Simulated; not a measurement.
# Ga4AsP3: further runs on a relaxed guess, part 3 of 3

The task, for Ga4AsP3: compute bands, density of states and charges, tighten the relaxation and test it by its phonons.

DFT PBE, scalar-relativistic, plane waves, PAW.

### Step 5. Force constants and dispersion

Contents of input.yaml:

```yaml
crystal:
  lattice:
    - [3.9341249714, 0.0, 0.0]
    - [0.0, 3.9354909492, 5.5643161064]
    - [0.0, -3.9354909492, 5.5643161064]
  atoms:
    - { symbol: Ga, position: [0.0, 0.9950699118, 0.9950699118] }
    - { symbol: Ga, position: [0.5, 0.5072586663, 0.9971697243] }
    - { symbol: Ga, position: [0.5, 0.9971697243, 0.5072586663] }
    - { symbol: Ga, position: [0.0, 0.5003403092, 0.5003403092] }
    - { symbol: P, position: [0.0, 0.6248441006, 0.1251129414] }
    - { symbol: P, position: [0.0, 0.1251129414, 0.6248441006] }
    - { symbol: P, position: [0.5, 0.6250267453, 0.6250267453] }
    - { symbol: As, position: [0.5, 0.1251776012, 0.1251776012] }
basis:
  ecutwfc: 420
kpoints:
  mp_grid: { grid: [8, 4, 4] }
hamiltonian:
  xc: pbe
scf:
  occupations: { method: fixed }
output:
  eigenvalues: true
phonons:
  method: dfpt
  dielectric: true
  rigid_motions: translations
  eigenvectors: true
  qmesh: [2, 1, 1]
  temperatures: { t_max: 1000, t_step: 100 }
  qpath:
    path:
      - [[0.0, 0.0, 0.0], [0.0, 0.5, 0.5], [0.0, 0.6249412, 0.3750588]]
      - [[0.0, 0.3750588, -0.3750588], [0.0, 0.0, 0.0], [0.5, 0.0, 0.0], [0.5, 0.3750588, -0.3750588]]
      - [[0.5, 0.6249412, 0.3750588], [0.5, 0.5, 0.5], [0.0, 0.5, 0.5]]
      - [[0.0, 0.0, 0.0], [0.0, 0.5, 0.0], [0.5, 0.5, 0.0], [0.5, 0.0, 0.0], [0.5, 0.5, 0.5]]
    npoints: 8
```

On the command line:

```bash
> dft run input.yaml --threads 4 --pin off --max-ram 8192MiB --backend cpu --events-out ev --progress --plain --runs-dir out
```

Output:

```text
Warning: phonons: the dynamical matrix that this run interpolates holds no multipole term above the dipole-dipole one, and a site of this crystal is no centre of inversion, so its interpolated transverse optical and acoustic branches and sound speeds can stay off near Gamma, and the density of states and the thermodynamics with them. What a run solves at a wave vector of phonons.qpoints, Gamma apart, where the deck admits one, is free of this, and under fd what a larger phonons.supercell samples
Warning: RAYON_NUM_THREADS=4 ignored (pool sized by the plan → 4); use --threads N
Engine: dft, x86_64-unknown-linux-gnu
Pseudopotentials: kind: paw
Pseudopotential: Ga, paw, valence charge 13, recommended cutoff 420 eV (normal), Ga.paw
Pseudopotential: P, paw, valence charge 5, recommended cutoff 420 eV (normal), P.paw
Pseudopotential: As, paw, valence charge 15, recommended cutoff 420 eV (normal), As.paw
Functional definition: PBE
  parameter kappa = 0.804
  parameter beta = 0.06672455060314922
  exchange = pbe_x(kappa = kappa, mu = beta*pi^2/3)
  correlation = pbe_c(beta = beta)
Crystal: 8 atoms, lattice volume = 172.301 Å³
Basis set: ecut = 420 eV, 3379 PW (Γ), exchange–correlation on 54×96×96 points (8 copies of the dense FFT grid, shifted against one another)
Bands: 50, of which v1, the nominal top of the filled ones, is band 41 counted from 1 (40 counted from 0)
Symmetry: 4 space group operations
k-points: 68 of 128 (irreducible under 1 space group operation, time reversal used)
Non-local potential: Ga, projectors of the file, l = 0: 2, l = 1: 2, l = 2: 3, l = 3: 1
Non-local potential: P, projectors of the file, l = 0: 2, l = 1: 2, l = 2: 2
Non-local potential: As, projectors of the file, l = 0: 2, l = 1: 2, l = 2: 3, l = 3: 1
PAW form: soft (Blöchl's): semilocal exchange-correlation on the pseudo side does not see the compensation charge
PAW one-centre angular grid: Ga, 590 points (default); XC on 64 Gauss nodes
PAW one-centre angular grid: P, 110 points (default); XC on 64 Gauss nodes
PAW one-centre angular grid: As, 590 points (default); XC on 64 Gauss nodes
Initial density: superposition of atomic densities (neutral atoms: chi_scale 0, normalization atom), corrected by the library's trained network
Initial wavefunctions: pseudopotential atomic-orbital guess
Functional: x = pbe(κ = 0.804, μ = 0.2195149727645171), c = pbe(β = 0.06672455060314922)
SCF iter   1: F=—  HF=-22258.477677 eV  |F-HF|=—  |Δ(HF+E_count)|=         —  Δρ=1.53e-3  dr2=7.15e-3  ethr=1.77e-3  ⟨swp⟩=5.6  Hψ=11560  notcnv=0  defer=389
preconditioner: auto → Resta (q_TF=auto, 2.411 Å⁻¹)  ε∞=3.9  [insulator: Δε(μ)=1.105 eV  Ē_g=13.977 eV  n_scr=36 (ndim 8)  ℏωp=24.0 eV  f_vac=0.031  ε∞_Penn≈3.9]
SCF iter   2: F=—  HF=-22258.470726 eV  |F-HF|=—  |Δ(HF+E_count)|=   6.95e-3  Δρ=1.01e-3  dr2=2.08e-3  ethr=8.72e-6  ⟨swp⟩=3.0  Hψ=6862  notcnv=0  defer=476
SCF iter   3: F=—  HF=-22258.470565 eV  |F-HF|=—  |Δ(HF+E_count)|=   1.61e-4  Δρ=4.49e-4  dr2=6.10e-4  ethr=2.53e-6  ⟨swp⟩=2.0  Hψ=5759  notcnv=0  defer=476
SCF iter   4: F=—  HF=-22258.470724 eV  |F-HF|=—  |Δ(HF+E_count)|=   1.59e-4  Δρ=1.77e-4  dr2=6.82e-5  ethr=7.44e-7  ⟨swp⟩=2.0  Hψ=4357  notcnv=0  defer=475
SCF iter   5: F=—  HF=-22258.470794 eV  |F-HF|=—  |Δ(HF+E_count)|=   7.01e-5  Δρ=4.42e-5  dr2=4.40e-6  ethr=8.32e-8  ⟨swp⟩=2.0  Hψ=5620  notcnv=0  defer=450
SCF iter   6: F=—  HF=-22258.470798 eV  |F-HF|=—  |Δ(HF+E_count)|=   4.02e-6  Δρ=1.26e-5  dr2=2.49e-7  ethr=5.36e-9  ⟨swp⟩=2.4  Hψ=6019  notcnv=0  defer=441
SCF iter   7: F=—  HF=-22258.470798 eV  |F-HF|=—  |Δ(HF+E_count)|=   1.95e-8  Δρ=5.36e-6  dr2=4.18e-8  ethr=3.04e-10  ⟨swp⟩=3.0  Hψ=6342  notcnv=0  defer=441
SCF iter   8: F=—  HF=-22258.470798 eV  |F-HF|=—  |Δ(HF+E_count)|=   3.31e-8  Δρ=1.38e-6  dr2=2.88e-9  ethr=5.10e-11  ⟨swp⟩=2.0  Hψ=5960  notcnv=0  defer=441
SCF iter   9: F=—  HF=-22258.470798 eV  |F-HF|=—  |Δ(HF+E_count)|=   4.79e-9  Δρ=7.65e-7  dr2=7.32e-10  ethr=3.52e-12  ⟨swp⟩=2.1  Hψ=5968  notcnv=0  defer=441
SCF iter  10: F=-22258.470798 eV  HF=-22258.470798 eV  |F-HF|=4.73e-11  |Δ(HF+E_count)|=   1.34e-9  Δρ=1.52e-7  dr2=7.17e-11  ethr=1.00e-12  ⟨swp⟩=16.0  Hψ=25784  notcnv=0
SCF 1 converged in 10 iterations: F = -22258.470798 eV  dr2 = 7.17e-11
NSCF: frozen V_eff on 2 k-points
DFPT response loops at Γ: preconditioner auto → Resta (q_TF=auto, 2.411 Å⁻¹)  ε∞=7.4 (no band partly filled); β = 1.00, the filter's whole step (`scf.mixing.beta` (0.50) is not read by the response loops at its default; to damp them type it under 1.00, their step now; it binds the ground state too); Broyden in place of MSR1
── the response to a field inside a basis, on 12×8×8 k-points: an SCF that follows is theirs, and a resumed run solves both again ──
Bands: 42, of which v1, the nominal top of the filled ones, is band 41 counted from 1 (40 counted from 0)
k-points: 120
Initial density: handed on by an earlier stage of this run
Initial wavefunctions: pseudopotential atomic-orbital guess (no wavefunctions were taken with the density)
Eigensolver: Dense (120 Hₖ)
SCF iter   1: F=—  HF=-22258.340695 eV  |F-HF|=—  |Δ(HF+E_count)|=         —  Δρ=4.03e-4  dr2=1.40e-4  ethr=1.00e-1
preconditioner: auto → Resta (q_TF=auto, 2.411 Å⁻¹)  ε∞=4.6  [insulator: Δε(μ)=1.244 eV  Ē_g=12.572 eV  n_scr=36 (ndim 8)  ℏωp=24.0 eV  f_vac=0.025  ε∞_Penn≈4.6]
SCF iter   2: F=—  HF=-22258.340733 eV  |F-HF|=—  |Δ(HF+E_count)|=   3.80e-5  Δρ=2.15e-4  dr2=4.21e-5  ethr=1.71e-7
SCF iter   3: F=—  HF=-22258.340755 eV  |F-HF|=—  |Δ(HF+E_count)|=   2.18e-5  Δρ=6.89e-5  dr2=5.60e-6  ethr=5.13e-8
SCF iter   4: F=—  HF=-22258.340752 eV  |F-HF|=—  |Δ(HF+E_count)|=   3.59e-6  Δρ=1.61e-5  dr2=6.45e-7  ethr=6.83e-9
SCF iter   5: F=-22258.340752 eV  HF=-22258.340752 eV  |F-HF|=3.25e-8  |Δ(HF+E_count)|=   5.51e-7  Δρ=4.75e-6  dr2=7.49e-8  ethr=7.87e-10
SCF 1 converged in 5 iterations: F = -22258.340752 eV  dr2 = 7.49e-8
DFPT response loops at Γ: preconditioner auto → Resta (q_TF=auto, 2.411 Å⁻¹)  ε∞=6.9 (no band partly filled); β = 1.00, the filter's whole step (`scf.mixing.beta` (0.50) is not read by the response loops at its default; to damp them type it under 1.00, their step now; it binds the ground state too); Broyden in place of MSR1
WARN: field response: ε∞ stands inside a basis, on 12×8×8 points; the force constants stand on the 8×4×4 k-mesh, whose period is 8.58 times the interband length at k = (0.0000, 0.0000, 0.0000), direct gap 1.104 eV, under 14: take them and everything formed from them as unconverged, and compare with a denser kpoints.mp_grid
NSCF: frozen V_eff on 35 k-points
NSCF: frozen V_eff on 100 k-points
DFPT response loops at q = (-0.5, 0, 0) (fractional): preconditioner auto → Resta (q_TF=auto, 2.411 Å⁻¹)  ε∞=7.4 (no band partly filled); β = 1.00, the filter's whole step (`scf.mixing.beta` (0.50) is not read by the response loops at its default; to damp them type it under 1.00, their step now; it binds the ground state too); Broyden in place of MSR1
SCF converged after 10 iterations
Free energy (F): -22258.470798 eV
Harris-Foulkes:  -22258.470798 eV  (|F-HF|=4.73e-11)
Internal energy: -22258.470798 eV  (E = F + TS)
E sigma→0 (E₀):  -22258.470798 eV
Fermi energy:    7.027532 eV
--- Per-component energies (eV) ---
  E_band       = -519.174573
  E_kinetic    = 774.189456
  E_local      = -10995.645323  (includes V_loc(G=0)·N_el)
  E_nonlocal   = 1130.669219
  E_hartree    = 5250.780311
  E_xc         = -538.670793
  E_vxc        = -491.758146  (∫ρ·V_xc dr)
  E_paw        = -11500.214700  (= ΣΔE_a)
  E_vpaw       = -1438.190304  (= ΣTr[D̂ρ^β])
  E_aug_tail   = -0.000443  (compensation charges beyond the density's cutoff)
  E_ewald      = -6379.578526
  E_smearing   = -0.000000  (= −TS)
  E_closure    = 0.000000  (closes the sum)
  Σ components = -22258.470798   (vs F -22258.470798, Δ=0.00e0)
--- Band table (eV; the first three rows and the last of 68) ---
  k-point 0: bands = ["-27.8286", "-27.8260", "-27.8259", "-27.8187", "-27.8157", "-7.7240", "-7.6930", "-7.6605", "-7.6475", "-7.6156", "-7.5964", "-7.5924", "-7.5911", "-7.5674", "-7.5644", "-7.5545", "-7.5245", "-7.5170", "-7.5127", "-7.5126", "-7.4980", "-7.4905", "-7.4753", "-7.4324", "-7.4228", "-5.3529", "-3.5441", "-3.3918", "-2.6429", "0.3227", "0.4709", "0.5675", "4.3684", "4.3756", "5.7288", "5.8563", "5.8587", "5.9936", "6.9716", "6.9832", "7.0275", "8.1311", "8.3505", "8.3589", "8.6308", "8.7654", "10.7817", "10.8066", "10.8094", "11.5581"]
  k-point 1: bands = ["-27.8286", "-27.8260", "-27.8259", "-27.8187", "-27.8157", "-7.7199", "-7.6911", "-7.6556", "-7.6461", "-7.6161", "-7.5982", "-7.5916", "-7.5893", "-7.5718", "-7.5642", "-7.5556", "-7.5247", "-7.5182", "-7.5139", "-7.5111", "-7.4997", "-7.4944", "-7.4774", "-7.4333", "-7.4233", "-5.1661", "-3.9065", "-3.3839", "-2.8259", "0.6126", "0.7002", "1.3052", "3.9467", "4.5306", "4.8695", "5.2847", "5.5352", "5.9643", "6.0044", "6.7668", "6.8160", "8.4538", "8.8103", "9.0106", "9.3276", "9.7586", "11.1107", "11.1375", "11.2173", "11.4577"]
  k-point 2: bands = ["-27.8286", "-27.8260", "-27.8259", "-27.8187", "-27.8157", "-7.7153", "-7.6893", "-7.6504", "-7.6447", "-7.6162", "-7.5991", "-7.5937", "-7.5869", "-7.5754", "-7.5654", "-7.5559", "-7.5264", "-7.5178", "-7.5142", "-7.5082", "-7.5025", "-7.4992", "-7.4796", "-7.4342", "-7.4238", "-4.7042", "-4.5592", "-3.2168", "-3.0948", "0.8802", "0.9627", "3.0088", "3.1350", "3.8176", "3.9165", "4.8951", "5.0780", "6.1653", "6.1656", "6.4723", "6.5379", "8.6924", "8.9059", "9.2456", "9.4798", "11.4964", "11.5146", "11.6467", "11.7276", "11.7501"]
  k-point 67: bands = ["-27.8286", "-27.8265", "-27.8250", "-27.8177", "-27.8160", "-7.7314", "-7.7117", "-7.6767", "-7.6516", "-7.6087", "-7.6026", "-7.5934", "-7.5821", "-7.5821", "-7.5611", "-7.5368", "-7.5231", "-7.5170", "-7.5124", "-7.5010", "-7.4939", "-7.4789", "-7.4787", "-7.4331", "-7.4249", "-3.5627", "-3.3904", "-2.7203", "-2.5652", "0.3203", "0.3399", "0.4534", "0.5933", "4.3292", "4.3751", "4.3854", "4.4276", "5.7249", "5.8768", "5.9199", "6.0446", "8.3159", "8.3360", "8.5008", "8.7531", "8.7631", "8.7991", "11.5456", "11.6206", "11.7009"]
--- Phonons (Γ-DFPT): 18 representative perturbations + reference, on 68 of 128 k-points (Σ response iterations 66) ---
  k mesh reduced under 1 symmetry operation, with k and −k counted as one. Each operation leaves every solved perturbation unchanged. A smaller set is not considered because the run solves the response to a homogeneous field
  ASR residual: 1.645e-4 → 0.000e0 eV/Å²; symmetrization residual: 5.451e-5 eV/Å²
  ASR residual per site (eV/Å²): 5.37e-5 8.24e-5 8.24e-5 1.64e-4 5.16e-5 5.16e-5 9.82e-5 6.42e-5
  Γ frequencies (cm⁻¹): 0.00 0.00 0.00 68.53 73.36 75.07 77.37 94.38 97.39 217.01 220.22 236.62 250.57 250.80 262.18 328.63 330.61 333.21 334.83 336.71 338.44 338.62 343.14 343.49
  ε∞ (high-frequency dielectric tensor):
       11.411678     0.000000     0.000000
        0.000000    11.398801     0.000000
        0.000000     0.000000    11.397832
  ε⁰ (static dielectric tensor: ions relaxed, cell fixed):
       13.671004     0.000000     0.000000
        0.000000    13.652507     0.000000
        0.000000     0.000000    13.634865
  ε⁰ − ε∞ (ionic part):
        2.259326     0.000000     0.000000
        0.000000     2.253706     0.000000
        0.000000     0.000000     2.237033
  softest optical mode at Γ: 68.53 cm⁻¹; the repairs (sum rule, projections) moved no ω² at Γ by more than (3.52 cm⁻¹)²
  Born effective charges Z* (e; rows j = field, columns β = displacement):
    site 0:
         2.16185   -0.00000    0.00000
         0.00000    2.07394   -0.00000
         0.00000   -0.00000    2.11651
    site 1:
         2.18939    0.00000    0.00000
         0.00000    2.21232    0.05216
         0.00000    0.05092    2.19797
    site 2:
         2.18939   -0.00000    0.00000
        -0.00000    2.21232   -0.05216
         0.00000   -0.05092    2.19797
    site 3:
         2.25465   -0.00000    0.00000
        -0.00000    2.29947   -0.00000
         0.00000   -0.00000    2.27592
    site 4:
        -2.31641    0.00000   -0.00000
         0.00000   -2.30609   -0.00609
        -0.00000   -0.00837   -2.22723
    site 5:
        -2.31641    0.00000   -0.00000
         0.00000   -2.30609    0.00609
        -0.00000    0.00837   -2.22723
    site 6:
        -2.23468    0.00000   -0.00000
         0.00000   -2.24978    0.00000
        -0.00000    0.00000   -2.31271
    site 7:
        -1.92779   -0.00000   -0.00000
         0.00000   -1.93610    0.00000
        -0.00000   -0.00000   -2.02119
  Z* charge neutrality: 4.397e-2 e pre-enforcement
  solved inside a basis spanned on kpoints, on 12×8×8 k-points transformed towards the longest dipole: ε∞ is read to err by 5.7e-2, Z* by 2.8e-2 e (field_mesh: kpoints solves on kpoints); Z* is corrected for what the basis lacks
  optical modes at Γ without the LO–TO term, one row a degenerate level:
      ω (cm⁻¹)  modes    IR ((D/Å)²/amu)
         68.53      1             0.0005
         73.36      1             0.0000
         75.07      1             0.0000
         77.37      1             0.0000
         94.38      1             0.0005
         97.39      1             0.0011
        217.01      1             0.0009
        220.22      1             0.0004
        236.62      1             0.0044
        250.57      1             1.9348
        250.80      1             1.9893
        262.18      1             2.0814
        328.63      1             1.1873
        330.61      1             4.6910
        333.21      1             8.4494
        334.83      1             0.0000
        336.71      1            15.9878
        338.44      1             2.5732
        338.62      1             2.0380
        343.14      1            10.0053
        343.49      1             6.5998
  optical modes at Γ + LO–TO along q̂ = [1.0000, 0.0000, 0.0000]:
      ω (cm⁻¹)  modes    IR ((D/Å)²/amu)
         68.53      1             0.0004
         73.36      1             0.0000
         75.07      1             0.0000
         77.37      1             0.0000
         94.38      1             0.0005
         97.39      1             0.0007
        217.01      1             0.0009
        220.22      1             0.0004
        236.62      1             0.0044
        250.57      1             1.9348
        250.80      1             1.9893
        265.16      1             0.9970
        329.08      1             0.0599
        330.61      1             4.6910
        333.21      1             8.4494
        334.83      1             0.0000
        338.44      1             2.5732
        338.62      1             2.0380
        343.14      1            10.0053
        343.49      1             6.5998
        363.86      1            18.2001
  optical modes at Γ + LO–TO along q̂ = [0.0000, 1.0000, 0.0000]:
      ω (cm⁻¹)  modes    IR ((D/Å)²/amu)
         68.53      1             0.0005
         73.36      1             0.0000
         75.07      1             0.0000
         77.37      1             0.0000
         94.38      1             0.0004
         97.39      1             0.0011
        217.02      1             0.0005
        220.22      1             0.0004
        236.62      1             0.0044
        250.57      1             1.9348
        253.92      1             1.0458
        262.18      1             2.0814
        328.63      1             1.1873
        332.95      1             0.3601
        333.21      1             8.4494
        334.83      1             0.0000
        336.71      1            15.9878
        338.62      1             2.0380
        339.39      1             0.1076
        343.49      1             6.5998
        367.28      1            17.7460
  optical modes at Γ + LO–TO along q̂ = [0.0000, 0.0000, 1.0000]:
      ω (cm⁻¹)  modes    IR ((D/Å)²/amu)
         68.53      1             0.0005
         73.36      1             0.0000
         75.07      1             0.0000
         77.37      1             0.0000
         94.38      1             0.0005
         97.39      1             0.0011
        217.01      1             0.0009
        220.22      1             0.0002
        236.62      1             0.0016
        250.80      1             1.9893
        253.60      1             1.0172
        262.18      1             2.0814
        328.63      1             1.1873
        330.61      1             4.6910
        334.83      1             0.0000
        336.57      1             0.2798
        336.71      1            15.9878
        338.44      1             2.5732
        340.15      1             0.2393
        343.14      1            10.0053
        365.82      1            17.4887
--- Phonons (arbitrary-q DFPT): 2 irreducible q on the 2×1×1 mesh ---
  q = [0.0000, 0.0000, 0.0000] (star 1, of the zone-centre solve; hermiticity 5.87e-6, symmetrization 4.71e-6): -0.00 -0.00 0.00 68.53 73.36 75.07 77.37 94.38 97.39 217.01 220.22 236.62 250.57 250.80 262.18 328.63 330.61 333.21 334.83 336.71 338.44 338.62 343.14 343.49
  q = [-0.5000, 0.0000, 0.0000] (star 1, 18 solved perturbations in 720 linear systems a pass and spin channel, the states on 50 of 128 k-point pairs; hermiticity 5.02e-7, symmetrization 3.79e-13): 81.19 90.19 107.21 109.47 112.67 120.52 130.70 134.27 173.37 179.23 201.78 204.34 238.62 238.86 254.11 309.32 314.98 323.48 326.46 339.81 347.74 356.94 357.92 358.83
  sum rule: each row above includes the acoustic sum rule's correction from the zone centre's row sums; it moved no ω² by more than (0.93 cm⁻¹)²
  mesh force constants: q→R imaginary residual 0.00e0; ASR residual 1.645e-4 → 0.000e0 eV/Å²; symmetrization residual 7.105e-15 eV/Å²
  interpolated dispersion: 93 rows × 24 modes
  density of states and harmonic sums: on the 16×10×10 q-mesh, interpolated from the force constants of a 2×1×1 supercell (with the dipole–dipole term)
  largest difference from the sums on the solved wave vectors: F 3.06e-1 eV, S 4.35e-4 and C_V 1.29e-4 eV/K
  zero-point energy: 0.327646 eV/cell   skipped modes (ω ≤ 0): 4, of them read as no rigid motion or as one in doubt: 1 (1.250e-3 modes/cell left out, lowest -8.76 cm⁻¹)   left out of the sums: 1.30e-4 of the cell's modes: C_V's classical limit lies that fraction below 3 k_B per atom; for a crystal, a wire or a layer, F and S can be off by more, and a phonons.interpolated_qmesh denser along its periods is the remedy for the sampling
```

Run time: 15 min. Hardware: 4 threads of Intel Xeon Platinum 8175M at 2.50GHz (Skylake/Cascade Lake), shared host; peak memory 3 GiB.

From phbands.tsv, interpolated from the 2×1×1 mesh, the frequencies at the labelled points (cm⁻¹; i: imaginary):

```
point                                                                                    frequencies
    Y      48 58 62 63 78 88 119 133 140 156 182 186 253 262 274 330 330 335 336 340 344 345 348 361
   C0       48 64 69 71 72 93 97 142 148 156 162 201 251 262 274 329 329 335 336 336 345 347 351 358
   Σ0       48 64 69 71 72 93 97 142 148 156 162 201 251 262 274 329 329 335 336 336 345 347 351 358
    Z  81 90 107 110 113 120 131 134 173 179 202 204 239 239 254 309 315 324 326 340 348 357 358 359
   A0   83 83 94 100 103 110 123 137 188 189 194 202 243 247 256 321 328 330 334 340 344 346 346 348
   E0   83 83 94 100 103 110 123 137 188 189 194 202 243 247 256 321 328 330 334 340 344 346 346 348
    T     80 80 87 89 97 108 124 138 190 193 198 206 244 245 258 328 329 331 333 340 342 343 345 347
    S      43 44 55 59 74 97 116 122 140 146 195 210 252 262 272 329 331 335 336 336 338 346 348 363
    R  88 89 104 111 112 123 124 130 178 184 192 195 242 248 254 314 319 333 334 341 345 346 350 356
```

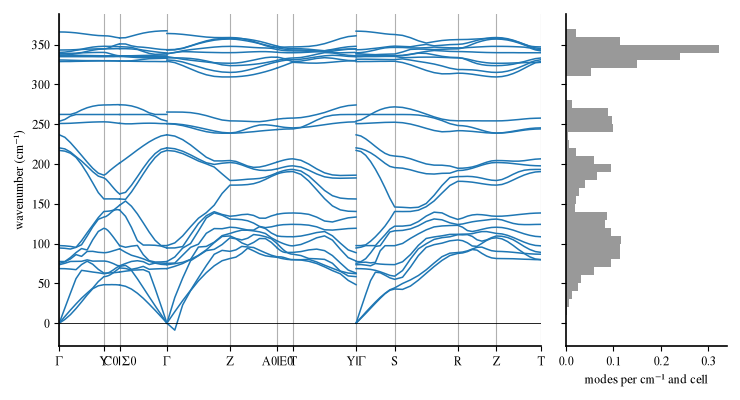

Phonon dispersion and density of states; imaginary frequencies are drawn below zero; the LO field is included.

phthermo.tsv, divided by the number of atoms:

| T (K) | F_vib (meV) | S (k_B) | C_V (k_B) |
| --- | --- | --- | --- |
| 0 | 41.0 | 0.00 | 0.00 |
| 100 | 37.5 | 1.07 | 1.49 |
| 200 | 22.1 | 2.43 | 2.38 |
| 300 | -3.5 | 3.47 | 2.69 |
| 400 | -36.9 | 4.26 | 2.82 |
| 500 | -76.5 | 4.90 | 2.88 |
| 600 | -121.0 | 5.43 | 2.92 |
| 700 | -169.8 | 5.88 | 2.94 |
| 800 | -222.2 | 6.27 | 2.95 |
| 900 | -277.7 | 6.62 | 2.96 |
| 1000 | -336.1 | 6.93 | 2.97 |

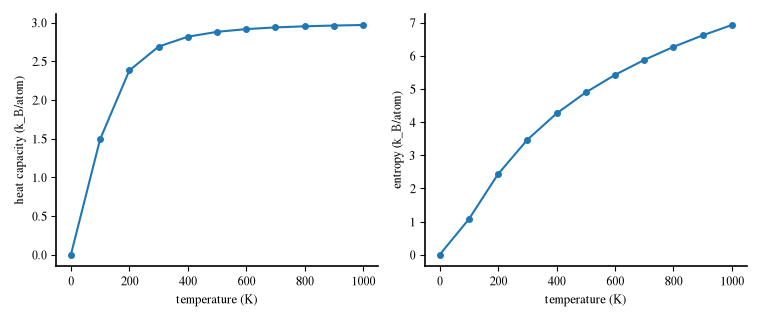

Harmonic heat capacity and entropy; the classical limit of the heat capacity is 3 k_B.

### Step 6. Summary of results

What follows sums up all 3 parts.

| quantity | value |
| --- | --- |
| gap | 1.10 eV, direct on the path |
| Bader charges | Ga +0.76 to +0.84, P -0.83, As -0.70 e |
| highest frequency on the q mesh (Γ without the LO field) | 359 cm⁻¹ |
| zero-point energy | 41.0 meV/atom |
| S and C_V at 300 K | 3.47 and 2.69 k_B/atom |

The gap is 1.10 eV, with the valence top at Γ and the conduction bottom at Γ on the path. Of the projected weight, the top eV of the valence band is P 3p (46 %) and As 4p (31 %), and the lowest eV of the conduction band Ga 4p (32 %) and Ga 4s (27 %). By Bader's charges (0.8 e at most) the bonding is polar. On the 2×1×1 q mesh all modes are real. Between the mesh points the interpolation dips to 9i cm⁻¹, which a finer mesh would have to confirm. The q mesh is coarse, so values between its points are rough. At 300 K the heat capacity has reached 90 % of the Dulong–Petit value.

A log calls its force constants unconverged on the k mesh, so modes and the static dielectric constant formed from them are rough.
